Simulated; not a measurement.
## Molecular dynamics of GeH3ClO (part 1 of 5)

GeH3ClO, computed with RKS PBE0-D4/def2-SVP.

It belongs to a series of runs on one base structure; here: dynamics from the start.

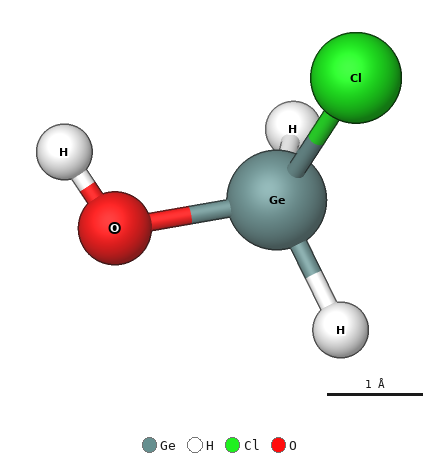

**Figure 1.** The structure as given in the input (ball-and-stick view, seen at a tilt). Sticks mark near contacts. Bond lengths as drawn: Cl–Ge 2.16 Å, Ge–H 1.53 to 1.54 Å, Ge–O 1.77 Å and H–O 0.96 Å.

Input:
```yaml
crystal:
  periodic: [false, false, false]
  atoms:
    - { symbol: Ge, position_ang: [-0.093048, -0.077061, 0.102263] }
    - { symbol: H, position_ang: [0.135578, -0.005232, 1.610582] }
    - { symbol: Cl, position_ang: [1.809667, 0.14603, -0.904743] }
    - { symbol: O, position_ang: [-1.11803, 1.309925, -0.278788] }
    - { symbol: H, position_ang: [-1.294713, 1.408922, -1.220977] }
    - { symbol: H, position_ang: [-0.701154, -1.389484, -0.415037] }
basis:
  gaussian: { orbitals: def2-SVP }
hamiltonian:
  xc: pbe0
  dispersion: d4
md:
  timestep: 0.5
  n_steps: 150
  ensemble: nvt_langevin
  temperature: 300.0
  initial_velocities: maxwell_boltzmann
  seed: 457141
  friction: 0.02
```

Machine: 1 thread of Arm Neoverse V2, 24 GiB of memory available, shared host.

Command:
```bash
dft run input.yaml --threads 1 --pin off --max-ram 2048MiB --backend cpu --events-out ev --progress --plain --runs-dir out
```

Log:
```
Engine: dft, aarch64-unknown-linux-gnu
Functional definition: PBE0
  parameter a = 0.25
  parameter kappa = 0.804
  parameter beta = 0.06672455060314922
  exchange = (1 - a)*pbe_x(kappa = kappa, mu = beta*pi^2/3) + a*exact_x
  correlation = pbe_c(beta = beta)
812 factors; integrals over basis functions are off by at most 3.4e-4 eV
mean field evaluation 1: about -71108.3035 eV, gradient 4.8e1 eV
mean field evaluation 2: about -71097.5439 eV, gradient 8.9e1 eV
mean field evaluation 4: about -71112.2433 eV, gradient 3.2e0 eV
mean field evaluation 8: about -71112.2718 eV, gradient 1.2e-1 eV
mean field -71112.27179020 eV, -2613.3277866607 hartree, gradient 3.5e-5 eV, S^2 0.000000; 0 other end points of the search recorded, 0 dependent functions left out
the calculation of the forces begins
reference -71112.27181161 eV, -2613.3277874474 hartree; 30, 30 occupied and 49, 49 virtual orbitals, 812 factors
md step     0: t =     0.00 fs  T =   250.0 K  F+E_penalty+E_count = -71112.36201972 eV  E_kin = 0.193890 eV  (25 SCF iters)
these checks for a lower state are left out or cut short: starts, cluster_reference, orbital_swaps, neighbouring_geometries, increment
812 factors; integrals over basis functions are off by at most 3.5e-4 eV
mean field evaluation 16: about -71112.2548 eV, gradient 9.5e-1 eV
mean field -71112.26610978 eV, -2613.3275779094 hartree, gradient 6.2e-5 eV, S^2 0.000000; 0 other end points of the search recorded, 0 dependent functions left out
the calculation of the forces begins
reference -71112.26613125 eV, -2613.3275786981 hartree; 30, 30 occupied and 49, 49 virtual orbitals, 812 factors
md step     1: t =     0.50 fs  T =   221.2 K  F+E_penalty+E_count = -71112.35635242 eV  E_kin = 0.171518 eV  (25 SCF iters)
[... from here on the SCF iterations and repeated set-up lines of each step are left out, up to the last step ...]
md step     2: t =     1.00 fs  T =   194.6 K  F+E_penalty+E_count = -71112.34272596 eV  E_kin = 0.150962 eV  (25 SCF iters)
md step     3: t =     1.50 fs  T =   176.3 K  F+E_penalty+E_count = -71112.32526268 eV  E_kin = 0.136753 eV  (26 SCF iters)
md step     4: t =     2.00 fs  T =   121.3 K  F+E_penalty+E_count = -71112.30739366 eV  E_kin = 0.094098 eV  (26 SCF iters)
md step     5: t =     2.50 fs  T =   111.7 K  F+E_penalty+E_count = -71112.29345522 eV  E_kin = 0.086608 eV  (23 SCF iters)
md step     6: t =     3.00 fs  T =   100.4 K  F+E_penalty+E_count = -71112.28468912 eV  E_kin = 0.077889 eV  (23 SCF iters)
md step     7: t =     3.50 fs  T =    89.8 K  F+E_penalty+E_count = -71112.28025967 eV  E_kin = 0.069648 eV  (23 SCF iters)
md step     8: t =     4.00 fs  T =   107.6 K  F+E_penalty+E_count = -71112.28016808 eV  E_kin = 0.083419 eV  (23 SCF iters)
md step     9: t =     4.50 fs  T =   112.4 K  F+E_penalty+E_count = -71112.28418685 eV  E_kin = 0.087151 eV  (23 SCF iters)
md step    10: t =     5.00 fs  T =   121.4 K  F+E_penalty+E_count = -71112.29142441 eV  E_kin = 0.094181 eV  (23 SCF iters)
md step    11: t =     5.50 fs  T =   124.7 K  F+E_penalty+E_count = -71112.30047624 eV  E_kin = 0.096685 eV  (23 SCF iters)
md step    12: t =     6.00 fs  T =   124.6 K  F+E_penalty+E_count = -71112.31047535 eV  E_kin = 0.096598 eV  (23 SCF iters)
md step    13: t =     6.50 fs  T =   132.1 K  F+E_penalty+E_count = -71112.32083046 eV  E_kin = 0.102454 eV  (26 SCF iters)
md step    14: t =     7.00 fs  T =   162.8 K  F+E_penalty+E_count = -71112.33087682 eV  E_kin = 0.126251 eV  (26 SCF iters)
md step    15: t =     7.50 fs  T =   179.8 K  F+E_penalty+E_count = -71112.33767875 eV  E_kin = 0.139457 eV  (26 SCF iters)
md step    16: t =     8.00 fs  T =   175.6 K  F+E_penalty+E_count = -71112.33847518 eV  E_kin = 0.136162 eV  (26 SCF iters)
md step    17: t =     8.50 fs  T =   166.7 K  F+E_penalty+E_count = -71112.33400278 eV  E_kin = 0.129300 eV  (26 SCF iters)
md step    18: t =     9.00 fs  T =   140.1 K  F+E_penalty+E_count = -71112.32645118 eV  E_kin = 0.108627 eV  (26 SCF iters)
md step    19: t =     9.50 fs  T =   114.3 K  F+E_penalty+E_count = -71112.31745337 eV  E_kin = 0.088646 eV  (26 SCF iters)
md step    20: t =    10.00 fs  T =   106.6 K  F+E_penalty+E_count = -71112.30711014 eV  E_kin = 0.082664 eV  (26 SCF iters)
md step    21: t =    10.50 fs  T =    70.8 K  F+E_penalty+E_count = -71112.29643736 eV  E_kin = 0.054934 eV  (23 SCF iters)
md step    22: t =    11.00 fs  T =    56.7 K  F+E_penalty+E_count = -71112.28912118 eV  E_kin = 0.043999 eV  (23 SCF iters)
md step    23: t =    11.50 fs  T =    60.6 K  F+E_penalty+E_count = -71112.28683017 eV  E_kin = 0.047013 eV  (23 SCF iters)
md step    24: t =    12.00 fs  T =    55.4 K  F+E_penalty+E_count = -71112.28938329 eV  E_kin = 0.042987 eV  (23 SCF iters)
md step    25: t =    12.50 fs  T =    64.4 K  F+E_penalty+E_count = -71112.29485624 eV  E_kin = 0.049933 eV  (23 SCF iters)
md step    26: t =    13.00 fs  T =    67.3 K  F+E_penalty+E_count = -71112.30208333 eV  E_kin = 0.052169 eV  (23 SCF iters)
md step    27: t =    13.50 fs  T =    74.5 K  F+E_penalty+E_count = -71112.30983146 eV  E_kin = 0.057792 eV  (23 SCF iters)
md step    28: t =    14.00 fs  T =   100.5 K  F+E_penalty+E_count = -71112.31740936 eV  E_kin = 0.077962 eV  (27 SCF iters)
md step    29: t =    14.50 fs  T =   125.7 K  F+E_penalty+E_count = -71112.32427582 eV  E_kin = 0.097509 eV  (26 SCF iters)
md step    30: t =    15.00 fs  T =   118.4 K  F+E_penalty+E_count = -71112.32933206 eV  E_kin = 0.091862 eV  (26 SCF iters)
md step    31: t =    15.50 fs  T =   121.1 K  F+E_penalty+E_count = -71112.33201922 eV  E_kin = 0.093927 eV  (26 SCF iters)
md step    32: t =    16.00 fs  T =   131.4 K  F+E_penalty+E_count = -71112.33107028 eV  E_kin = 0.101943 eV  (26 SCF iters)
md step    33: t =    16.50 fs  T =   118.8 K  F+E_penalty+E_count = -71112.32591189 eV  E_kin = 0.092148 eV  (26 SCF iters)
md step    34: t =    17.00 fs  T =   107.9 K  F+E_penalty+E_count = -71112.31856300 eV  E_kin = 0.083711 eV  (26 SCF iters)
md step    35: t =    17.50 fs  T =    81.9 K  F+E_penalty+E_count = -71112.31160239 eV  E_kin = 0.063549 eV  (26 SCF iters)
md step    36: t =    18.00 fs  T =    64.0 K  F+E_penalty+E_count = -71112.30594732 eV  E_kin = 0.049648 eV  (23 SCF iters)
md step    37: t =    18.50 fs  T =    45.3 K  F+E_penalty+E_count = -71112.30242785 eV  E_kin = 0.035154 eV  (23 SCF iters)
md step    38: t =    19.00 fs  T =    59.7 K  F+E_penalty+E_count = -71112.30118916 eV  E_kin = 0.046295 eV  (23 SCF iters)
md step    39: t =    19.50 fs  T =    75.7 K  F+E_penalty+E_count = -71112.30212048 eV  E_kin = 0.058726 eV  (23 SCF iters)
md step    40: t =    20.00 fs  T =    84.2 K  F+E_penalty+E_count = -71112.30409561 eV  E_kin = 0.065271 eV  (23 SCF iters)
md step    41: t =    20.50 fs  T =    88.8 K  F+E_penalty+E_count = -71112.30512567 eV  E_kin = 0.068867 eV  (23 SCF iters)
md step    42: t =    21.00 fs  T =    85.3 K  F+E_penalty+E_count = -71112.30781208 eV  E_kin = 0.066147 eV  (26 SCF iters)
md step    43: t =    21.50 fs  T =   106.5 K  F+E_penalty+E_count = -71112.31324920 eV  E_kin = 0.082565 eV  (23 SCF iters)
md step    44: t =    22.00 fs  T =   126.9 K  F+E_penalty+E_count = -71112.31966824 eV  E_kin = 0.098455 eV  (24 SCF iters)
md step    45: t =    22.50 fs  T =   144.8 K  F+E_penalty+E_count = -71112.32681129 eV  E_kin = 0.112268 eV  (26 SCF iters)
md step    46: t =    23.00 fs  T =   152.8 K  F+E_penalty+E_count = -71112.33267119 eV  E_kin = 0.118472 eV  (26 SCF iters)
md step    47: t =    23.50 fs  T =   149.7 K  F+E_penalty+E_count = -71112.33466701 eV  E_kin = 0.116112 eV  (26 SCF iters)
md step    48: t =    24.00 fs  T =   190.7 K  F+E_penalty+E_count = -71112.33151816 eV  E_kin = 0.147893 eV  (26 SCF iters)
md step    49: t =    24.50 fs  T =   173.1 K  F+E_penalty+E_count = -71112.32308977 eV  E_kin = 0.134236 eV  (26 SCF iters)
md step    50: t =    25.00 fs  T =   162.9 K  F+E_penalty+E_count = -71112.31182206 eV  E_kin = 0.126372 eV  (26 SCF iters)
md step    51: t =    25.50 fs  T =   125.9 K  F+E_penalty+E_count = -71112.30028422 eV  E_kin = 0.097641 eV  (26 SCF iters)
md step    52: t =    26.00 fs  T =   127.1 K  F+E_penalty+E_count = -71112.29145290 eV  E_kin = 0.098599 eV  (23 SCF iters)
md step    53: t =    26.50 fs  T =    86.0 K  F+E_penalty+E_count = -71112.28649116 eV  E_kin = 0.066663 eV  (24 SCF iters)
md step    54: t =    27.00 fs  T =    89.7 K  F+E_penalty+E_count = -71112.28496159 eV  E_kin = 0.069594 eV  (23 SCF iters)
md step    55: t =    27.50 fs  T =   114.2 K  F+E_penalty+E_count = -71112.28645003 eV  E_kin = 0.088573 eV  (23 SCF iters)
md step    56: t =    28.00 fs  T =   119.0 K  F+E_penalty+E_count = -71112.28991651 eV  E_kin = 0.092308 eV  (23 SCF iters)
md step    57: t =    28.50 fs  T =   135.5 K  F+E_penalty+E_count = -71112.29386727 eV  E_kin = 0.105054 eV  (23 SCF iters)
md step    58: t =    29.00 fs  T =   147.7 K  F+E_penalty+E_count = -71112.29772718 eV  E_kin = 0.114565 eV  (23 SCF iters)
md step    59: t =    29.50 fs  T =   152.7 K  F+E_penalty+E_count = -71112.30125911 eV  E_kin = 0.118459 eV  (23 SCF iters)
md step    60: t =    30.00 fs  T =   151.1 K  F+E_penalty+E_count = -71112.30417031 eV  E_kin = 0.117204 eV  (23 SCF iters)
md step    61: t =    30.50 fs  T =   137.3 K  F+E_penalty+E_count = -71112.30633783 eV  E_kin = 0.106496 eV  (23 SCF iters)
md step    62: t =    31.00 fs  T =   137.5 K  F+E_penalty+E_count = -71112.30735072 eV  E_kin = 0.106651 eV  (26 SCF iters)
md step    63: t =    31.50 fs  T =   156.3 K  F+E_penalty+E_count = -71112.30528827 eV  E_kin = 0.121240 eV  (26 SCF iters)
md step    64: t =    32.00 fs  T =   153.1 K  F+E_penalty+E_count = -71112.29887675 eV  E_kin = 0.118755 eV  (27 SCF iters)
md step    65: t =    32.50 fs  T =   160.3 K  F+E_penalty+E_count = -71112.28948062 eV  E_kin = 0.124286 eV  (27 SCF iters)
md step    66: t =    33.00 fs  T =   156.2 K  F+E_penalty+E_count = -71112.27850883 eV  E_kin = 0.121150 eV  (23 SCF iters)
md step    67: t =    33.50 fs  T =   156.2 K  F+E_penalty+E_count = -71112.26892132 eV  E_kin = 0.121104 eV  (23 SCF iters)
md step    68: t =    34.00 fs  T =   179.4 K  F+E_penalty+E_count = -71112.26416577 eV  E_kin = 0.139149 eV  (23 SCF iters)
md step    69: t =    34.50 fs  T =   205.1 K  F+E_penalty+E_count = -71112.26443927 eV  E_kin = 0.159067 eV  (23 SCF iters)
md step    70: t =    35.00 fs  T =   222.1 K  F+E_penalty+E_count = -71112.26893948 eV  E_kin = 0.172215 eV  (23 SCF iters)
md step    71: t =    35.50 fs  T =   251.5 K  F+E_penalty+E_count = -71112.27685622 eV  E_kin = 0.195065 eV  (26 SCF iters)
md step    72: t =    36.00 fs  T =   292.3 K  F+E_penalty+E_count = -71112.28530728 eV  E_kin = 0.226734 eV  (26 SCF iters)
md step    73: t =    36.50 fs  T =   298.0 K  F+E_penalty+E_count = -71112.29152712 eV  E_kin = 0.231153 eV  (26 SCF iters)
md step    74: t =    37.00 fs  T =   283.8 K  F+E_penalty+E_count = -71112.29557582 eV  E_kin = 0.220083 eV  (26 SCF iters)
md step    75: t =    37.50 fs  T =   316.6 K  F+E_penalty+E_count = -71112.29908033 eV  E_kin = 0.245518 eV  (26 SCF iters)
md step    76: t =    38.00 fs  T =   268.9 K  F+E_penalty+E_count = -71112.30097949 eV  E_kin = 0.208531 eV  (26 SCF iters, 3 dispersion substeps)
md step    77: t =    38.50 fs  T =   275.7 K  F+E_penalty+E_count = -71112.30184061 eV  E_kin = 0.213838 eV  (26 SCF iters, 3 dispersion substeps)
md step    78: t =    39.00 fs  T =   304.7 K  F+E_penalty+E_count = -71112.30043544 eV  E_kin = 0.236352 eV  (26 SCF iters, 3 dispersion substeps)
md step    79: t =    39.50 fs  T =   303.0 K  F+E_penalty+E_count = -71112.29521558 eV  E_kin = 0.234994 eV  (26 SCF iters, 3 dispersion substeps)
md step    80: t =    40.00 fs  T =   315.7 K  F+E_penalty+E_count = -71112.28486813 eV  E_kin = 0.244810 eV  (26 SCF iters, 3 dispersion substeps)
md step    81: t =    40.50 fs  T =   281.8 K  F+E_penalty+E_count = -71112.27189291 eV  E_kin = 0.218585 eV  (26 SCF iters, 3 dispersion substeps)
md step    82: t =    41.00 fs  T =   258.0 K  F+E_penalty+E_count = -71112.25845696 eV  E_kin = 0.200089 eV  (26 SCF iters, 3 dispersion substeps)
md step    83: t =    41.50 fs  T =   280.5 K  F+E_penalty+E_count = -71112.24641009 eV  E_kin = 0.217508 eV  (26 SCF iters, 3 dispersion substeps)
md step    84: t =    42.00 fs  T =   277.9 K  F+E_penalty+E_count = -71112.23775432 eV  E_kin = 0.215548 eV  (26 SCF iters, 3 dispersion substeps)
md step    85: t =    42.50 fs  T =   252.0 K  F+E_penalty+E_count = -71112.23784788 eV  E_kin = 0.195461 eV  (23 SCF iters, 3 dispersion substeps)
md step    86: t =    43.00 fs  T =   264.5 K  F+E_penalty+E_count = -71112.24786317 eV  E_kin = 0.205122 eV  (26 SCF iters, 3 dispersion substeps)
md step    87: t =    43.50 fs  T =   270.2 K  F+E_penalty+E_count = -71112.26079568 eV  E_kin = 0.209562 eV  (26 SCF iters, 3 dispersion substeps)
md step    88: t =    44.00 fs  T =   271.2 K  F+E_penalty+E_count = -71112.27287707 eV  E_kin = 0.210333 eV  (26 SCF iters, 3 dispersion substeps)
md step    89: t =    44.50 fs  T =   289.2 K  F+E_penalty+E_count = -71112.28114735 eV  E_kin = 0.224299 eV  (26 SCF iters, 3 dispersion substeps)
md step    90: t =    45.00 fs  T =   273.8 K  F+E_penalty+E_count = -71112.28150737 eV  E_kin = 0.212347 eV  (25 SCF iters, 3 dispersion substeps)
md step    91: t =    45.50 fs  T =   283.3 K  F+E_penalty+E_count = -71112.27242943 eV  E_kin = 0.219720 eV  (26 SCF iters, 3 dispersion substeps)
md step    92: t =    46.00 fs  T =   274.2 K  F+E_penalty+E_count = -71112.25783207 eV  E_kin = 0.212690 eV  (26 SCF iters, 3 dispersion substeps)
md step    93: t =    46.50 fs  T =   263.0 K  F+E_penalty+E_count = -71112.24183458 eV  E_kin = 0.203994 eV  (26 SCF iters, 3 dispersion substeps)
md step    94: t =    47.00 fs  T =   236.3 K  F+E_penalty+E_count = -71112.22659623 eV  E_kin = 0.183286 eV  (26 SCF iters, 3 dispersion substeps)
md step    95: t =    47.50 fs  T =   232.7 K  F+E_penalty+E_count = -71112.21453538 eV  E_kin = 0.180487 eV  (26 SCF iters, 3 dispersion substeps)
md step    96: t =    48.00 fs  T =   229.3 K  F+E_penalty+E_count = -71112.20491493 eV  E_kin = 0.177814 eV  (26 SCF iters, 3 dispersion substeps)
md step    97: t =    48.50 fs  T =   211.1 K  F+E_penalty+E_count = -71112.19428368 eV  E_kin = 0.163740 eV  (26 SCF iters, 3 dispersion substeps)
md step    98: t =    49.00 fs  T =   198.1 K  F+E_penalty+E_count = -71112.18197520 eV  E_kin = 0.153675 eV  (26 SCF iters, 3 dispersion substeps)
md step    99: t =    49.50 fs  T =   199.3 K  F+E_penalty+E_count = -71112.17196836 eV  E_kin = 0.154557 eV  (26 SCF iters, 3 dispersion substeps)
md step   100: t =    50.00 fs  T =   170.0 K  F+E_penalty+E_count = -71112.16804109 eV  E_kin = 0.131870 eV  (23 SCF iters, 3 dispersion substeps)
md step   101: t =    50.50 fs  T =   176.4 K  F+E_penalty+E_count = -71112.17088907 eV  E_kin = 0.136790 eV  (23 SCF iters, 3 dispersion substeps)
md step   102: t =    51.00 fs  T =   199.4 K  F+E_penalty+E_count = -71112.18135754 eV  E_kin = 0.154646 eV  (23 SCF iters, 3 dispersion substeps)
md step   103: t =    51.50 fs  T =   189.2 K  F+E_penalty+E_count = -71112.19725447 eV  E_kin = 0.146764 eV  (26 SCF iters, 3 dispersion substeps)
md step   104: t =    52.00 fs  T =   209.4 K  F+E_penalty+E_count = -71112.21368614 eV  E_kin = 0.162409 eV  (26 SCF iters, 3 dispersion substeps)
md step   105: t =    52.50 fs  T =   242.5 K  F+E_penalty+E_count = -71112.22694840 eV  E_kin = 0.188062 eV  (26 SCF iters, 3 dispersion substeps)
md step   106: t =    53.00 fs  T =   280.2 K  F+E_penalty+E_count = -71112.23387101 eV  E_kin = 0.217294 eV  (25 SCF iters, 3 dispersion substeps)
md step   107: t =    53.50 fs  T =   295.0 K  F+E_penalty+E_count = -71112.23129368 eV  E_kin = 0.228802 eV  (26 SCF iters, 3 dispersion substeps)
md step   108: t =    54.00 fs  T =   304.2 K  F+E_penalty+E_count = -71112.22085522 eV  E_kin = 0.235946 eV  (25 SCF iters, 3 dispersion substeps)
md step   109: t =    54.50 fs  T =   261.5 K  F+E_penalty+E_count = -71112.20770934 eV  E_kin = 0.202804 eV  (26 SCF iters, 3 dispersion substeps)
md step   110: t =    55.00 fs  T =   240.6 K  F+E_penalty+E_count = -71112.19571518 eV  E_kin = 0.186587 eV  (26 SCF iters, 3 dispersion substeps)
md step   111: t =    55.50 fs  T =   253.8 K  F+E_penalty+E_count = -71112.18985060 eV  E_kin = 0.196866 eV  (26 SCF iters, 3 dispersion substeps)
md step   112: t =    56.00 fs  T =   228.4 K  F+E_penalty+E_count = -71112.19044962 eV  E_kin = 0.177151 eV  (26 SCF iters, 3 dispersion substeps)
md step   113: t =    56.50 fs  T =   222.3 K  F+E_penalty+E_count = -71112.19566997 eV  E_kin = 0.172442 eV  (26 SCF iters, 3 dispersion substeps)
md step   114: t =    57.00 fs  T =   240.0 K  F+E_penalty+E_count = -71112.20363512 eV  E_kin = 0.186103 eV  (25 SCF iters, 3 dispersion substeps)
md step   115: t =    57.50 fs  T =   228.5 K  F+E_penalty+E_count = -71112.20886621 eV  E_kin = 0.177241 eV  (26 SCF iters, 3 dispersion substeps)
md step   116: t =    58.00 fs  T =   252.6 K  F+E_penalty+E_count = -71112.21104833 eV  E_kin = 0.195889 eV  (26 SCF iters, 3 dispersion substeps)
md step   117: t =    58.50 fs  T =   264.4 K  F+E_penalty+E_count = -71112.21533566 eV  E_kin = 0.205046 eV  (26 SCF iters, 3 dispersion substeps)
md step   118: t =    59.00 fs  T =   283.0 K  F+E_penalty+E_count = -71112.22710877 eV  E_kin = 0.219490 eV  (26 SCF iters, 3 dispersion substeps)
md step   119: t =    59.50 fs  T =   318.7 K  F+E_penalty+E_count = -71112.24926199 eV  E_kin = 0.247189 eV  (25 SCF iters, 3 dispersion substeps)
md step   120: t =    60.00 fs  T =   333.2 K  F+E_penalty+E_count = -71112.27619566 eV  E_kin = 0.258442 eV  (25 SCF iters, 3 dispersion substeps)
md step   121: t =    60.50 fs  T =   378.5 K  F+E_penalty+E_count = -71112.29798010 eV  E_kin = 0.293532 eV  (25 SCF iters, 3 dispersion substeps)
md step   122: t =    61.00 fs  T =   395.6 K  F+E_penalty+E_count = -71112.30541362 eV  E_kin = 0.306839 eV  (25 SCF iters, 3 dispersion substeps)
md step   123: t =    61.50 fs  T =   387.1 K  F+E_penalty+E_count = -71112.29675881 eV  E_kin = 0.300189 eV  (25 SCF iters, 3 dispersion substeps)
md step   124: t =    62.00 fs  T =   368.2 K  F+E_penalty+E_count = -71112.27618706 eV  E_kin = 0.285554 eV  (26 SCF iters, 3 dispersion substeps)
md step   125: t =    62.50 fs  T =   346.9 K  F+E_penalty+E_count = -71112.24801778 eV  E_kin = 0.269046 eV  (26 SCF iters, 3 dispersion substeps)
md step   126: t =    63.00 fs  T =   327.5 K  F+E_penalty+E_count = -71112.21829624 eV  E_kin = 0.253970 eV  (26 SCF iters, 3 dispersion substeps)
md step   127: t =    63.50 fs  T =   289.5 K  F+E_penalty+E_count = -71112.19650468 eV  E_kin = 0.224550 eV  (26 SCF iters, 3 dispersion substeps)
md step   128: t =    64.00 fs  T =   272.1 K  F+E_penalty+E_count = -71112.18712082 eV  E_kin = 0.211049 eV  (26 SCF iters, 3 dispersion substeps)
md step   129: t =    64.50 fs  T =   272.2 K  F+E_penalty+E_count = -71112.18873248 eV  E_kin = 0.211121 eV  (26 SCF iters, 3 dispersion substeps)
md step   130: t =    65.00 fs  T =   273.5 K  F+E_penalty+E_count = -71112.20035820 eV  E_kin = 0.212137 eV  (26 SCF iters, 3 dispersion substeps)
md step   131: t =    65.50 fs  T =   319.6 K  F+E_penalty+E_count = -71112.21727335 eV  E_kin = 0.247851 eV  (25 SCF iters, 3 dispersion substeps)
md step   132: t =    66.00 fs  T =   322.7 K  F+E_penalty+E_count = -71112.23071558 eV  E_kin = 0.250307 eV  (25 SCF iters, 3 dispersion substeps)
md step   133: t =    66.50 fs  T =   353.1 K  F+E_penalty+E_count = -71112.23625015 eV  E_kin = 0.273823 eV  (25 SCF iters, 3 dispersion substeps)
md step   134: t =    67.00 fs  T =   374.0 K  F+E_penalty+E_count = -71112.23397105 eV  E_kin = 0.290069 eV  (25 SCF iters, 3 dispersion substeps)
md step   135: t =    67.50 fs  T =   387.2 K  F+E_penalty+E_count = -71112.23060694 eV  E_kin = 0.300280 eV  (25 SCF iters, 3 dispersion substeps)
md step   136: t =    68.00 fs  T =   361.9 K  F+E_penalty+E_count = -71112.23713967 eV  E_kin = 0.280694 eV  (25 SCF iters, 3 dispersion substeps)
md step   137: t =    68.50 fs  T =   350.7 K  F+E_penalty+E_count = -71112.25508579 eV  E_kin = 0.272003 eV  (25 SCF iters, 3 dispersion substeps)
md step   138: t =    69.00 fs  T =   388.5 K  F+E_penalty+E_count = -71112.27747430 eV  E_kin = 0.301338 eV  (25 SCF iters, 3 dispersion substeps)
md step   139: t =    69.50 fs  T =   380.6 K  F+E_penalty+E_count = -71112.29116989 eV  E_kin = 0.295164 eV  (25 SCF iters, 3 dispersion substeps)
md step   140: t =    70.00 fs  T =   384.4 K  F+E_penalty+E_count = -71112.28767183 eV  E_kin = 0.298105 eV  (25 SCF iters, 3 dispersion substeps)
```

The PBE0-D4/def2-SVP dynamics run behind this (6 atoms in its input) took 5.6 min on one thread of Arm Neoverse V2. The machine was shared, and the program was a development build.
